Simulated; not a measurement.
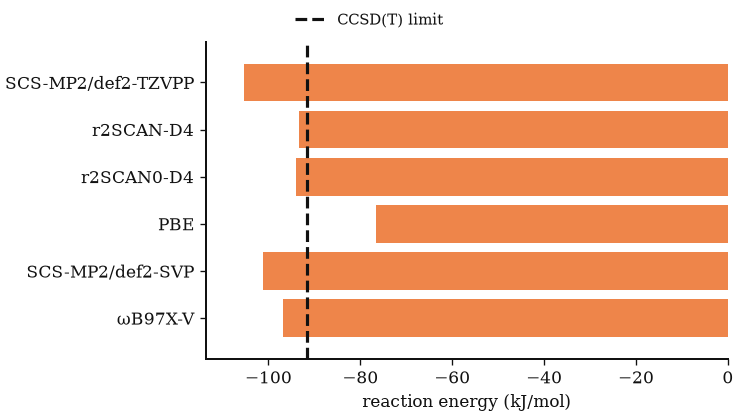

Electronic reaction energy of AlSiNH₆S ([NH2][AlH][SiH2]S) + H₂O (O) → SiH₄SO (O[SiH2]S) + AlNH₄ ([NH2][AlH2]) (SMILES in brackets) at several levels (functionals in def2-TZVPP unless a basis is named), isolated molecules at PBE0-D4 triple-zeta geometries, minima by their frequencies, no zero-point or thermal terms. The line is frozen-core CCSD(T) at the basis limit (MP2 extrapolated from triple and quadruple zeta, plus CCSD(T) less MP2 in a smaller set). No dispersion term is added to PBE. The distance of SCS-MP2/def2-TZVPP and SCS-MP2/def2-SVP to the limit includes basis error.

### What do zero-point energy and temperature add?

Zero-point change −3.0 kJ/mol; at 298.15 K and 1 bar the CCSD(T) limit plus thermal terms gives an enthalpy of reaction of −99.5 and a free energy of −94.9 kJ/mol (harmonic PBE0-D4 modes, ideal gas).

### Give the values.

```csv
level,kJ/mol,less CCSD(T) limit
SCS-MP2/def2-TZVPP,−105.2,−13.6
r2SCAN-D4,−93.3,−1.6
r2SCAN0-D4,−94.0,−2.3
PBE,−76.6,15.0
SCS-MP2/def2-SVP,−101.1,−9.5
ωB97X-V,−96.8,−5.1
CCSD(T) limit,−91.7,0.0
```

Known limits of this run: one conformer of each flexible molecule.
